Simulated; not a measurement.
# Geometry relaxation, with input and output: GaN (part 1 of 2)

System: GaN (slab, 4 atoms in the cell).
Method: DFT, PBE, plane waves, PAW, no spin polarisation.

Figures and captions count atoms from 1; the log counts them from 0 in places.

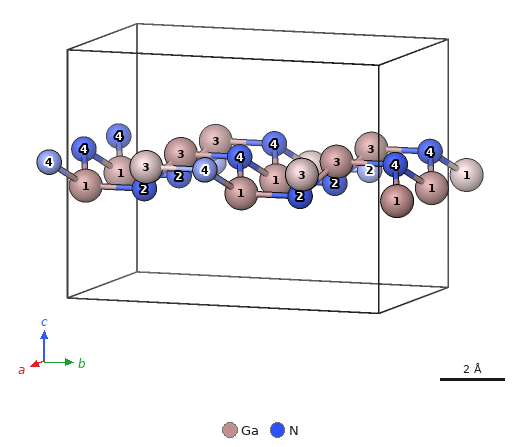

**Figure 1.** The input geometry (ball-and-stick view of the 2 × 2 repeat of the cell, with the vacuum cut short, seen slightly off an axis; neighbours outside the cell are drawn fainter; atoms are numbered from 1 in the order of the input).

### Key numbers

- outcome: converged
- electrons treated: 36
- free energy: −8334.1884 eV
- Fermi energy: −3.023 eV
- gap on the k-point mesh: 2.37 eV
- final volume: 285.63 Å³
- largest force (length of the vector) at the end: 0.011 eV/Å
- hardware: 1 thread of Intel Xeon (Sapphire Rapids), 64 GiB of memory available, shared host
- wall time: 34 s
- peak memory: 0.47 GiB

### Remarks

Settings chosen away from the usual ones: scf.occupations.width = null, scf.occupations.method = "tetrahedron_uncorrected". Notes on the run: the SCF threshold is looser than advised for the printed stress.

### The input
```yaml
crystal:
  lattice:
    - [3.2181862441, 0.0, 0.0]
    - [0.0, 5.2428332568, 0.0]
    - [0.0, 0.0, 16.929]
  atoms:
    - { symbol: Ga, position: [0.75, 0.061647775, 0.4725615706] }
    - { symbol: "N", position: [0.75, 0.438352225, 0.4725615706] }
    - { symbol: Ga, position: [0.25, 0.561647775, 0.5274384294] }
    - { symbol: "N", position: [0.25, 0.938352225, 0.5274384294] }
kpoints:
  mp_grid: { grid: [8, 5, 1] }
scf:
  occupations: { method: tetrahedron_uncorrected }
hamiltonian:
  xc: pbe
  pseudopotentials: { kind: paw }
output:
  forces: true
  stress: true
  eigenvalues: true
relax:
  f_tol: 0.01
  max_steps: 40
efield:
  axis: 3
  amplitude: 0
  dipole_correction: true
```

Command:
```bash
dft run input.yaml --threads 1 --pin off --max-ram 3584MiB --backend cpu --events-out ev --progress --plain --runs-dir out
```

### What the program printed
```
Warning: relax: with tetrahedron occupations the Hellmann–Feynman forces and the energy need not agree along the walk (scf.occupations.method in the input reference, under Limitations); prefer a smearing scheme for the relaxation and re-run the relaxed geometry with tetrahedron occupations for the final energies/DOS
Warning: output.stress: scf.convergence.dr2_threshold = 1e-7 eV (the SCF's general default) is looser than the 4e-10 eV advised for a printed stress (1e-10 eV for each atom of the cell: 4). What an SCF threshold leaves in a stress goes as its square root, and in the free energy as the threshold itself, and one threshold admits the most on a small cell: of the crystals measured, under no hybrid functional and no lock of the moments, on runs that ended without the residual-converged pass, on stresses that held no estimate of that error, the worst erred by over 100 MPa in a component at 1e-7 eV an atom and by under 5 at 1e-10. Every solve of this run answers to scf.convergence.dr2_threshold, and the tensor of one is reported: a single SCF on the reported geometry and on this run's grids (its basis.xc_grid and basis.ecutrho_ratio typed), with scf.convergence.dr2_threshold at 4e-10 eV or tighter, prints it and tightens no other solve. Else set scf.convergence.dr2_threshold to 4e-10 eV or tighter. The threshold is an SCF's pass mark: one that does not reach it within its budget of iterations ends unconverged, or closes short of it on a stop that the run arms, and scf.convergence.dr2_threshold's page says what that costs each kind of run
band count auto-derived: 23 (N_el = 36.0; filled up to band 18; 22 by the electrons, moments and atoms)
Engine: dft, x86_64-unknown-linux-gnu
Pseudopotentials: kind: paw
Pseudopotential: Ga, paw, valence charge 13, recommended cutoff 420 eV (normal), Ga.paw
Pseudopotential: N, paw, valence charge 5, recommended cutoff 420 eV (normal), N.paw
Functional definition: PBE
  parameter kappa = 0.804
  parameter beta = 0.06672455060314922
  exchange = pbe_x(kappa = kappa, mu = beta*pi^2/3)
  correlation = pbe_c(beta = beta)
Crystal: 4 atoms, lattice volume = 285.633 Å³
Basis set: ecut = 420 eV, 5619 PW (Γ), exchange–correlation on 48×72×240 points (8 copies of the dense FFT grid, shifted against one another)
Bands: 23, of which v1, the nominal top of the filled ones, is band 18 counted from 1 (17 counted from 0)
Symmetry: 2 space group operations
k-points: 15 of 40 (time reversal used)
Non-local potential: Ga, projectors of the file, l = 0: 2, l = 1: 2, l = 2: 3, l = 3: 1
Non-local potential: N, projectors of the file, l = 0: 2, l = 1: 2, l = 2: 1
PAW form: soft (Blöchl's): semilocal exchange-correlation on the pseudo side does not see the compensation charge
PAW one-centre angular grid: Ga, 590 points (default); XC on 64 Gauss nodes
PAW one-centre angular grid: N, 110 points (default); XC on 64 Gauss nodes
Initial density: superposition of atomic densities (neutral atoms: chi_scale 0, normalization atom), corrected by the library's trained network
Initial wavefunctions: pseudopotential atomic-orbital guess
Functional: x = pbe(κ = 0.804, μ = 0.2195149727645171), c = pbe(β = 0.06672455060314922)
SCF iter   1: F=—  HF=-8332.570979 eV  |F-HF|=—  |Δ(HF+E_count)|=         —  Δρ=1.88e-3  dr2=5.19e-3  ethr=1.77e-3  p=0.000 e·Å  D=4.16e-14 V/Å  ΔV_dip=-0.00 eV  dr2_dipole=1.07e-10  V_vac-E_F(+/−)=4.87/4.87 eV  ⟨swp⟩=7.3  Hψ=1886  notcnv=0
efield: sawtooth ramp at fractional position 0.9500 (placed from the atoms, in the widest stretch of the axis that holds none; the zero of the levels goes with the place), width 0.1000; the density the first Hamiltonian is built on has a dipole p = 0.000 e·Å; the dipole correction subtracts the counter field D = 4.16e-14 V/Å, which shifts the + side's vacuum level by -0.00 eV against the − side's; the planar-averaged density in the ramp window peaks in size at 1.7e-5 e/Å³
preconditioner: auto → Resta (q_TF=auto, 1.932 Å⁻¹)  ε∞=1.9  [insulator: Δε(μ)=0.979 eV  Ē_g=14.219 eV  n_scr=28 (ndim 8)  ℏωp=13.2 eV  f_vac=0.740  ε∞_Penn≈1.9  vacuum switching on, ρ_ref=1.5e-2 e/Å³]
SCF iter   2: F=—  HF=-8332.572214 eV  |F-HF|=—  |Δ(HF+E_count)|=   1.24e-3  Δρ=7.89e-4  dr2=1.04e-3  ethr=1.44e-5  p=0.000 e·Å  D=3.71e-6 V/Å  ΔV_dip=-0.00 eV  dr2_dipole=1.25e-9  V_vac-E_F(+/−)=4.91/4.91 eV  ⟨swp⟩=3.3  Hψ=690  notcnv=0  defer=15  κ⁻¹=1.0e0(r=1)
SCF iter   3: F=—  HF=-8332.572631 eV  |F-HF|=—  |Δ(HF+E_count)|=   4.17e-4  Δρ=1.48e-4  dr2=6.95e-5  ethr=2.88e-6  p=-0.000 e·Å  D=-1.57e-5 V/Å  ΔV_dip=0.00 eV  dr2_dipole=2.13e-8  V_vac-E_F(+/−)=4.93/4.93 eV  ⟨swp⟩=3.9  Hψ=578  notcnv=0  defer=15  κ⁻¹=3.7e-2(r=2)
SCF iter   4: F=—  HF=-8332.572678 eV  |F-HF|=—  |Δ(HF+E_count)|=   4.71e-5  Δρ=8.08e-5  dr2=2.02e-5  ethr=1.93e-7  p=0.000 e·Å  D=3.27e-5 V/Å  ΔV_dip=-0.00 eV  dr2_dipole=6.73e-8  V_vac-E_F(+/−)=4.93/4.93 eV  ⟨swp⟩=4.4  Hψ=721  notcnv=0  defer=15  κ⁻¹=1.7e-2(r=3)
SCF iter   5: F=—  HF=-8332.572691 eV  |F-HF|=—  |Δ(HF+E_count)|=   1.23e-5  Δρ=3.17e-5  dr2=2.60e-6  ethr=5.62e-8  p=-0.000 e·Å  D=-3.71e-5 V/Å  ΔV_dip=0.00 eV  dr2_dipole=7.86e-8  V_vac-E_F(+/−)=4.94/4.94 eV  ⟨swp⟩=4.3  Hψ=560  notcnv=0  defer=15  κ⁻¹=2.1e-3(r=4)
SCF iter   6: F=-8332.572691 eV  HF=-8332.572692 eV  |F-HF|=5.64e-7  |Δ(HF+E_count)|=   1.03e-6  Δρ=1.96e-5  dr2=1.36e-6  ethr=6.94e-9  p=0.000 e·Å  D=3.42e-5 V/Å  ΔV_dip=-0.00 eV  dr2_dipole=7.20e-8  V_vac-E_F(+/−)=4.94/4.94 eV  ⟨swp⟩=4.7  Hψ=1228  notcnv=0
SCF 1 converged in 6 iterations: F = -8332.572691 eV  dr2 = 1.36e-6
  greatest PAW one-centre occupation: 0.996 electrons in one spin orbital (limit 2), on the Ga atom at site 0 (counted from 0), in its partial waves of l = 2
relax step   1: F+E_penalty+E_count = -8332.57269113 eV  Δ(F+E_penalty+E_count) = +0.000e0 eV  max|allowed force component| = 2.694e0 eV/Å  Δτ_max = 0.0000 Å  (6 SCF iters, dr2 threshold 2.50e-6 eV, accepted)
Initial density: handed on by an earlier stage of this run
Initial wavefunctions: those handed on with the density
iter 1 solved again at ethr=7.06e-4 eV; its pass at ethr=3.10e-3 eV (dr2=2.54e-1 eV) is discarded
SCF iter   1: F=—  HF=-8333.450292 eV  |F-HF|=—  |Δ(HF+E_count)|=         —  Δρ=1.29e-2  dr2=2.55e-1  ethr=7.06e-4  p=0.000 e·Å  D=3.42e-5 V/Å  ΔV_dip=-0.00 eV  dr2_dipole=4.15e-8  V_vac-E_F(+/−)=5.38/5.38 eV  ⟨swp⟩=1.1  Hψ=1829  notcnv=0  defer=8
efield: sawtooth ramp at fractional position 0.9500 (handed on by an earlier solve), width 0.1000; the density the first Hamiltonian is built on has a dipole p = 0.000 e·Å; the dipole correction subtracts the counter field D = 3.42e-5 V/Å, which shifts the + side's vacuum level by -0.00 eV against the − side's; the planar-averaged density in the ramp window peaks in size at 6.6e-6 e/Å³
preconditioner: auto → Resta (q_TF=auto, 1.932 Å⁻¹)  ε∞=1.8  [insulator: Δε(μ)=1.763 eV  Ē_g=14.819 eV  n_scr=28 (ndim 8)  ℏωp=13.2 eV  f_vac=0.750  ε∞_Penn≈1.8  vacuum switching on, ρ_ref=1.6e-2 e/Å³]
SCF iter   2: F=—  HF=-8333.403650 eV  |F-HF|=—  |Δ(HF+E_count)|=   4.66e-2  Δρ=5.88e-3  dr2=6.30e-2  ethr=7.06e-4  p=-0.000 e·Å  D=-3.43e-5 V/Å  ΔV_dip=0.00 eV  dr2_dipole=7.80e-8  V_vac-E_F(+/−)=5.17/5.17 eV  ⟨swp⟩=2.5  Hψ=512  notcnv=0  defer=8  κ⁻¹=1.0e0(r=1)
SCF iter   3: F=—  HF=-8333.394249 eV  |F-HF|=—  |Δ(HF+E_count)|=   9.40e-3  Δρ=2.93e-3  dr2=9.54e-3  ethr=1.75e-4  p=0.000 e·Å  D=3.66e-5 V/Å  ΔV_dip=-0.00 eV  dr2_dipole=3.96e-8  V_vac-E_F(+/−)=5.39/5.39 eV  ⟨swp⟩=2.5  Hψ=507  notcnv=0  defer=14  κ⁻¹=3.6e-2(r=2)
SCF iter   4: F=—  HF=-8333.394606 eV  |F-HF|=—  |Δ(HF+E_count)|=   3.58e-4  Δρ=3.92e-4  dr2=3.96e-4  ethr=2.65e-5  p=-0.000 e·Å  D=-5.36e-5 V/Å  ΔV_dip=0.00 eV  dr2_dipole=1.69e-7  V_vac-E_F(+/−)=5.48/5.48 eV  ⟨swp⟩=3.8  Hψ=714  notcnv=0  defer=15  κ⁻¹=2.1e-3(r=3)
SCF iter   5: F=—  HF=-8333.394777 eV  |F-HF|=—  |Δ(HF+E_count)|=   1.70e-4  Δρ=1.83e-4  dr2=6.63e-5  ethr=1.10e-6  p=0.000 e·Å  D=1.17e-4 V/Å  ΔV_dip=-0.00 eV  dr2_dipole=5.57e-7  V_vac-E_F(+/−)=5.50/5.50 eV  ⟨swp⟩=3.2  Hψ=730  notcnv=0  defer=15  κ⁻¹=3.9e-4(r=4)
SCF iter   6: F=-8333.394786 eV  HF=-8333.394792 eV  |F-HF|=5.57e-6  |Δ(HF+E_count)|=   1.48e-5  Δρ=8.02e-5  dr2=1.56e-5  ethr=1.84e-7  p=-0.000 e·Å  D=-1.06e-4 V/Å  ΔV_dip=0.00 eV  dr2_dipole=5.83e-7  V_vac-E_F(+/−)=5.50/5.50 eV  ⟨swp⟩=4.3  Hψ=1219  notcnv=0
SCF 2 converged in 6 iterations: F = -8333.394786 eV  dr2 = 1.56e-5
  greatest PAW one-centre occupation: 0.996 electrons in one spin orbital (limit 2), on the Ga atom at site 2 (counted from 0), in its partial waves of l = 2
relax step   2: F+E_penalty+E_count = -8333.39478618 eV  Δ(F+E_penalty+E_count) = -8.221e-1 eV  max|allowed force component| = 1.625e0 eV/Å  Δτ_max = 0.1948 Å  (6 SCF iters, dr2 threshold 1.00e-4 eV, accepted)
iter 1 solved again at ethr=3.32e-4 eV; its pass at ethr=3.10e-3 eV (dr2=1.19e-1 eV) is discarded
SCF iter   1: F=—  HF=-8333.791954 eV  |F-HF|=—  |Δ(HF+E_count)|=         —  Δρ=9.29e-3  dr2=1.20e-1  ethr=3.32e-4  p=-0.000 e·Å  D=-1.05e-4 V/Å  ΔV_dip=0.00 eV  dr2_dipole=1.79e-4  V_vac-E_F(+/−)=5.69/5.69 eV  ⟨swp⟩=1.6  Hψ=1746  notcnv=0  defer=14
efield: sawtooth ramp at fractional position 0.9500 (handed on by an earlier solve), width 0.1000; the density the first Hamiltonian is built on has a dipole p = -0.000 e·Å; the dipole correction subtracts the counter field D = -1.05e-4 V/Å, which shifts the + side's vacuum level by +0.00 eV against the − side's; the planar-averaged density in the ramp window peaks in size at 7.8e-6 e/Å³
preconditioner: auto → Resta (q_TF=auto, 1.932 Å⁻¹)  ε∞=1.8  [insulator: Δε(μ)=2.109 eV  Ē_g=15.027 eV  n_scr=28 (ndim 8)  ℏωp=13.2 eV  f_vac=0.753  ε∞_Penn≈1.8  vacuum switching on, ρ_ref=1.6e-2 e/Å³]
SCF iter   2: F=—  HF=-8333.768009 eV  |F-HF|=—  |Δ(HF+E_count)|=   2.39e-2  Δρ=4.17e-3  dr2=2.65e-2  ethr=3.32e-4  p=0.007 e·Å  D=4.34e-3 V/Å  ΔV_dip=-0.07 eV  dr2_dipole=9.04e-5  V_vac-E_F(+/−)=5.53/5.60 eV  ⟨swp⟩=2.5  Hψ=494  notcnv=0  defer=14  κ⁻¹=1.0e0(r=1)
SCF iter   3: F=—  HF=-8333.764770 eV  |F-HF|=—  |Δ(HF+E_count)|=   3.24e-3  Δρ=2.17e-3  dr2=5.95e-3  ethr=7.37e-5  p=0.002 e·Å  D=1.51e-3 V/Å  ΔV_dip=-0.03 eV  dr2_dipole=2.73e-5  V_vac-E_F(+/−)=5.68/5.70 eV  ⟨swp⟩=2.6  Hψ=504  notcnv=0  defer=15  κ⁻¹=8.0e-2(r=2)
SCF iter   4: F=—  HF=-8333.764911 eV  |F-HF|=—  |Δ(HF+E_count)|=   1.41e-4  Δρ=5.16e-4  dr2=9.71e-4  ethr=1.65e-5  p=0.005 e·Å  D=3.21e-3 V/Å  ΔV_dip=-0.05 eV  dr2_dipole=3.74e-5  V_vac-E_F(+/−)=5.70/5.75 eV  ⟨swp⟩=3.3  Hψ=685  notcnv=0  defer=15  κ⁻¹=2.0e-2(r=3)
SCF iter   5: F=—  HF=-8333.764885 eV  |F-HF|=—  |Δ(HF+E_count)|=   2.59e-5  Δρ=2.11e-4  dr2=1.55e-4  ethr=2.70e-6  p=0.003 e·Å  D=1.95e-3 V/Å  ΔV_dip=-0.03 eV  dr2_dipole=3.66e-6  V_vac-E_F(+/−)=5.71/5.74 eV  ⟨swp⟩=2.8  Hψ=495  notcnv=0  defer=15  κ⁻¹=1.5e-3(r=4)
SCF iter   6: F=-8333.764925 eV  HF=-8333.764926 eV  |F-HF|=5.72e-7  |Δ(HF+E_count)|=   4.05e-5  Δρ=7.67e-5  dr2=9.33e-6  ethr=2.78e-7  p=0.004 e·Å  D=2.30e-3 V/Å  ΔV_dip=-0.04 eV  dr2_dipole=4.03e-9  V_vac-E_F(+/−)=5.71/5.75 eV  ⟨swp⟩=3.0  Hψ=1600  notcnv=0
SCF 3 converged in 6 iterations: F = -8333.764925 eV  dr2 = 9.33e-6
relax step   3: F+E_penalty+E_count = -8333.76492509 eV  Δ(F+E_penalty+E_count) = -3.701e-1 eV  max|allowed force component| = 1.188e0 eV/Å  Δτ_max = 0.1588 Å  (6 SCF iters, dr2 threshold 1.00e-4 eV, accepted)
iter 1 solved again at ethr=7.62e-4 eV; its pass at ethr=3.10e-3 eV (dr2=2.74e-1 eV) is discarded
SCF iter   1: F=—  HF=-8334.163541 eV  |F-HF|=—  |Δ(HF+E_count)|=         —  Δρ=1.27e-2  dr2=2.76e-1  ethr=7.62e-4  p=0.004 e·Å  D=2.30e-3 V/Å  ΔV_dip=-0.04 eV  dr2_dipole=2.61e-5  V_vac-E_F(+/−)=6.01/6.04 eV  ⟨swp⟩=1.0  Hψ=1814  notcnv=0  defer=7
efield: sawtooth ramp at fractional position 0.9500 (handed on by an earlier solve), width 0.1000; the density the first Hamiltonian is built on has a dipole p = 0.004 e·Å; the dipole correction subtracts the counter field D = 2.30e-3 V/Å, which shifts the + side's vacuum level by -0.04 eV against the − side's; the planar-averaged density in the ramp window peaks in size at 5.9e-6 e/Å³
preconditioner: auto → Resta (q_TF=auto, 1.932 Å⁻¹)  ε∞=1.7  [insulator: Δε(μ)=2.569 eV  Ē_g=15.355 eV  n_scr=28 (ndim 8)  ℏωp=13.2 eV  f_vac=0.757  ε∞_Penn≈1.7  vacuum switching on, ρ_ref=1.7e-2 e/Å³]
SCF iter   2: F=—  HF=-8334.096886 eV  |F-HF|=—  |Δ(HF+E_count)|=   6.67e-2  Δρ=5.41e-3  dr2=5.20e-2  ethr=7.62e-4  p=0.007 e·Å  D=4.64e-3 V/Å  ΔV_dip=-0.08 eV  dr2_dipole=1.12e-4  V_vac-E_F(+/−)=5.62/5.70 eV  ⟨swp⟩=2.7  Hψ=498  notcnv=0  defer=7  κ⁻¹=1.0e0(r=1)
SCF iter   3: F=—  HF=-8334.089047 eV  |F-HF|=—  |Δ(HF+E_count)|=   7.84e-3  Δρ=2.81e-3  dr2=1.13e-2  ethr=1.44e-4  p=0.013 e·Å  D=8.07e-3 V/Å  ΔV_dip=-0.14 eV  dr2_dipole=3.77e-5  V_vac-E_F(+/−)=5.70/5.83 eV  ⟨swp⟩=2.5  Hψ=510  notcnv=0  defer=15  κ⁻¹=8.6e-2(r=2)
SCF iter   4: F=—  HF=-8334.088633 eV  |F-HF|=—  |Δ(HF+E_count)|=   4.14e-4  Δρ=7.91e-4  dr2=1.77e-3  ethr=3.13e-5  p=0.010 e·Å  D=6.23e-3 V/Å  ΔV_dip=-0.11 eV  dr2_dipole=5.03e-5  V_vac-E_F(+/−)=5.69/5.80 eV  ⟨swp⟩=2.8  Hψ=667  notcnv=0  defer=15  κ⁻¹=2.0e-2(r=3)
SCF iter   5: F=—  HF=-8334.088598 eV  |F-HF|=—  |Δ(HF+E_count)|=   3.45e-5  Δρ=3.05e-4  dr2=2.45e-4  ethr=4.91e-6  p=0.012 e·Å  D=7.89e-3 V/Å  ΔV_dip=-0.13 eV  dr2_dipole=2.80e-6  V_vac-E_F(+/−)=5.68/5.81 eV  ⟨swp⟩=3.1  Hψ=499  notcnv=0  defer=15  κ⁻¹=1.3e-3(r=4)
SCF iter   6: F=-8334.088677 eV  HF=-8334.088675 eV  |F-HF|=1.61e-6  |Δ(HF+E_count)|=   7.71e-5  Δρ=9.84e-5  dr2=1.56e-5  ethr=2.78e-7  p=0.012 e·Å  D=7.62e-3 V/Å  ΔV_dip=-0.13 eV  dr2_dipole=2.18e-9  V_vac-E_F(+/−)=5.69/5.82 eV  ⟨swp⟩=3.0  Hψ=1603  notcnv=0
SCF 4 converged in 6 iterations: F = -8334.088677 eV  dr2 = 1.56e-5
relax step   4: F+E_penalty+E_count = -8334.08867681 eV  Δ(F+E_penalty+E_count) = -3.238e-1 eV  max|allowed force component| = 1.411e0 eV/Å  Δτ_max = 0.1971 Å  (6 SCF iters, dr2 threshold 1.00e-4 eV, accepted)
```
